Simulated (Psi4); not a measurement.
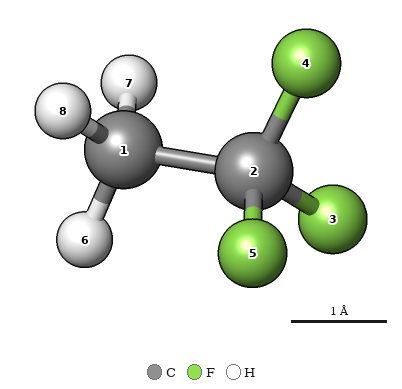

*The structure as given in the input (ball-and-stick view, seen at a tilt; atoms are numbered from 1 in the order of the input).*

**Run report: C2H3F3, energy and gradient calculation**

The run: energy and gradient calculation of C2H3F3, multiplicity 3. Method and program: SVWN5/cc-pVDZ, UKS (Psi4 1.11).

The run did not end well. The geometry is that of the parent species in another charge or spin state. The geometry comes from this level: PBE0-D4/def2-TZVP.

**Input file (calc.in)**
```
memory 1600 mb

molecule m {
  0 3
  C     -0.615400    -0.141500     0.471500
  C      0.557600     0.109900    -0.423700
  F      1.692800    -0.382000     0.093900
  F      0.395200    -0.458200    -1.627700
  F      0.754200     1.420300    -0.629900
  H     -0.441600     0.335800     1.434900
  H     -0.738000    -1.214600     0.611200
  H     -1.512600     0.273100     0.014000
  symmetry c1
}

set globals {
  basis cc-pVDZ
  reference uks
  puream true
  e_convergence 1e-09
  d_convergence 1e-06
  scf_type pk
  dft_radial_points 99
  dft_spherical_points 590
  maxiter 150
  level_shift 0.3
  level_shift_cutoff 1e-09
}

energy_value, wavefunction = gradient('scf', dft_functional={"name": "SVWN5", "x_functionals": {"LDA_X": {}}, "c_functionals": {"LDA_C_VWN": {}}}, return_wfn=True)
oeprop(wavefunction, 'QUADRUPOLE', 'WIBERG_LOWDIN_INDICES', 'MAYER_INDICES', title='SCF')
```

Launch command:
```bash
psi4 calc.in calc.out -n 1
```

**Output**
```
Psi4 1.11 release

gradient() will perform analytic gradient computation.

   => Loading Basis Set <=

    Name: CC-PVDZ
    Role: ORBITAL
    Keyword: BASIS

         ---------------------------------------------------------
                                   SCF
                              UKS Reference
                        1 Threads,   1525 MiB Core
         ---------------------------------------------------------

  ==> Geometry <==

    Molecular point group: c1
    Full point group: C1

    Geometry (in Angstrom), charge = 0, multiplicity = 3:

       Center              X                  Y                   Z               Mass
    ------------   -----------------  -----------------  -----------------  -----------------
         C           -1.217532670457    -0.260894085997     0.929219907950    12.000000000000
         C           -0.044532670457    -0.009494085997     0.034019907950    12.000000000000
         F            1.090667329543    -0.501394085997     0.551619907950    18.998403162730
         F           -0.206932670457    -0.577594085997    -1.169980092050    18.998403162730
         F            0.152067329543     1.300905914003    -0.172180092050    18.998403162730
         H           -1.043732670457     0.216405914003     1.892619907950     1.007825032230
         H           -1.340132670457    -1.333994085997     1.068919907950     1.007825032230
         H           -2.114732670457     0.153705914003     0.471719907950     1.007825032230

  Running in c1 symmetry.

  Rotational constants: A =      0.18404  B =      0.17390  C =      0.17389 [cm^-1]
  Rotational constants: A =   5517.24744  B =   5213.41965  C =   5213.21671 [MHz]
  Nuclear repulsion =  202.116392987853487

  Charge       = 0
  Multiplicity = 3
  Electrons    = 42
  Nalpha       = 22
  Nbeta        = 20

  ==> Algorithm <==

  SCF Algorithm Type is PK.
  DIIS enabled.
  MOM disabled.
  Fractional occupation disabled.
  Guess Type is SAD.
  Energy threshold   = 1.00e-09
  Density threshold  = 1.00e-06
  Integral threshold = 1.00e-12

  ==> Primary Basis <==

  Basis Set: CC-PVDZ
    Blend: CC-PVDZ
    Number of shells: 39
    Number of basis functions: 85
    Number of Cartesian functions: 90
    Spherical Harmonics?: true
    Max angular momentum: 2

  ==> DFT Potential <==

   => LibXC <=

    Version 7.1.2

   => Composite Functional: SVWN5 <=

    Slater exchange
    Vosko, Wilk & Nusair (VWN5)

    Deriv               =              1
    GGA                 =          FALSE
    Meta                =          FALSE

    Exchange Hybrid     =          FALSE
    MP2 Hybrid          =          FALSE

   => Exchange Functionals <=

    1.0000         XC_LDA_X

   => Correlation Functionals <=

    1.0000     XC_LDA_C_VWN

   => LibXC Density Thresholds  <==

    XC_LDA_C_VWN:  1.00E-15
    XC_LDA_X:  1.00E-15

   => Molecular Quadrature <=

    Radial Scheme          =       TREUTLER
    Pruning Scheme         =           NONE
    Nuclear Scheme         =       TREUTLER

    Blocking Scheme        =         OCTREE
    BS radius alpha        =              1
    Pruning alpha          =              1
    Radial Points          =             99
    Spherical Points       =            590
    Total Points           =         443061
    Total Blocks           =           3185
    Max Points             =            256
    Max Functions          =             85
    Weights Tolerance      =       1.00E-15

  ==> Integral Setup <==

  Using in-core PK algorithm.
   Calculation information:
      Number of atoms:                   8
      Number of AO shells:              39
      Number of primitives:            125
      Number of atomic orbitals:        90
      Number of basis functions:        85

      Integral cutoff                 1.00e-12
      Number of threads:                 1

  Performing in-core PK
  Using 13362680 doubles for integral storage.
  We computed 302142 shell quartets total.
  Whereas there are 304590 unique shell quartets.

  ==> DiskJK: Disk-Based J/K Matrices <==

    J tasked:                  Yes
    K tasked:                   No
    wK tasked:                  No
    Memory [MiB]:              916
    Schwarz Cutoff:          1E-12

  Cached 100.0% of DFT collocation blocks in 0.222 [GiB].

  Minimum eigenvalue in the overlap matrix is 4.9034222831E-03.
  Reciprocal condition number of the overlap matrix is 9.7009947776E-04.
    Using symmetric orthogonalization.

  ==> Pre-Iterations <==

  SCF Guess: Superposition of Atomic Densities via on-the-fly atomic UHF (no occupation information).

   -------------------------
    Irrep   Nso     Nmo
   -------------------------
     A         85      85
   -------------------------
    Total      85      85
   -------------------------

  ==> Iterations <==

                        Total Energy        Delta E     RMS |[F,P]|

   @UKS iter SAD:  -374.73570720955263   -3.74736e+02   0.00000e+00
   @UKS iter   1:  -374.12839780591406    6.07309e-01   1.00262e-02 DIIS/ADIIS/SHIFT
   @UKS iter   2:  -373.98044700284760    1.47951e-01   1.22684e-02 DIIS/ADIIS/SHIFT
   @UKS iter   3:  -374.41069334773135   -4.30246e-01   5.30714e-03 DIIS/ADIIS/SHIFT
   @UKS iter   4:  -374.51539602004539   -1.04703e-01   2.74231e-03 DIIS/ADIIS/SHIFT
   @UKS iter   5:  -374.54992217436319   -3.45262e-02   9.11120e-04 DIIS/ADIIS/SHIFT
   @UKS iter   6:  -374.55898749489415   -9.06532e-03   3.85876e-04 DIIS/ADIIS/SHIFT
   @UKS iter   7:  -374.56242993497193   -3.44244e-03   3.04052e-04 DIIS/ADIIS/SHIFT
   @UKS iter   8:  -374.56410030859081   -1.67037e-03   2.16837e-04 DIIS/ADIIS/SHIFT
   @UKS iter   9:  -374.56506072392824   -9.60415e-04   1.36853e-04 DIIS/ADIIS/SHIFT
[... 131 lines of further cycles ...]
   @UKS iter 141:  -374.56663358490567   -4.76265e-06   2.22697e-05 DIIS/SHIFT
   @UKS iter 142:  -374.56663408789285   -5.02987e-07   2.59918e-05 DIIS/SHIFT
   @UKS iter 143:  -374.56663466325512   -5.75362e-07   2.86869e-05 DIIS/SHIFT
   @UKS iter 144:  -374.56663512513535   -4.61880e-07   3.18419e-05 DIIS/SHIFT
   @UKS iter 145:  -374.56663727642700   -2.15129e-06   2.56792e-05 DIIS/SHIFT
   @UKS iter 146:  -374.56663832096496   -1.04454e-06   2.68507e-05 DIIS/SHIFT
   @UKS iter 147:  -374.56663948116022   -1.16020e-06   2.73443e-05 DIIS/SHIFT
   @UKS iter 148:  -374.56664075336784   -1.27221e-06   2.73751e-05 DIIS/SHIFT
   @UKS iter 149:  -374.56664201685703   -1.26349e-06   2.75511e-05 DIIS/SHIFT
   @UKS iter 150:  -374.56664345475411   -1.43790e-06   2.74693e-05 DIIS/SHIFT

PsiException: Could not converge SCF iterations in 150 iterations.

  Failed to converge.

psi4.driver.p4util.exceptions.SCFConvergenceError: Could not converge SCF iterations in 150 iterations.

Printing out the relevant lines from the Psithon --> Python processed input file:
    core.set_global_option("DFT_RADIAL_POINTS", 99)
    core.set_global_option("DFT_SPHERICAL_POINTS", 590)
    core.set_global_option("MAXITER", 150)
    core.set_global_option("LEVEL_SHIFT", 0.3)
    core.set_global_option("LEVEL_SHIFT_CUTOFF", 1e-09)
--> energy_value, wavefunction = gradient('scf', dft_functional={"name": "SVWN5", "x_functionals": {"LDA_X": {}}, "c_functionals": {"LDA_C_VWN": {}}}, return_wfn=True)
    oeprop(wavefunction, 'QUADRUPOLE', 'WIBERG_LOWDIN_INDICES', 'MAYER_INDICES', title='SCF')

!-------------------------------------------------------!
!                                                       !
!  Could not converge SCF iterations in 150 iterations. !
!                                                       !
!-------------------------------------------------------!

    Psi4 run time: 0:02:18.23
```

**What the run reported**

```tsv
quantity	value
outcome	not converged
hardware	1 thread of Intel Xeon (Sapphire Rapids), 64 GiB of memory available, shared host
wall time	2.3 min
peak memory	0.6 GiB
```

The run did not converge: “Could not converge SCF iterations in 150 iterations.” Its last values are not results. The record of the run, not the program, notes: occupations held by overlap or a lasting level shift; may not be the lowest state.
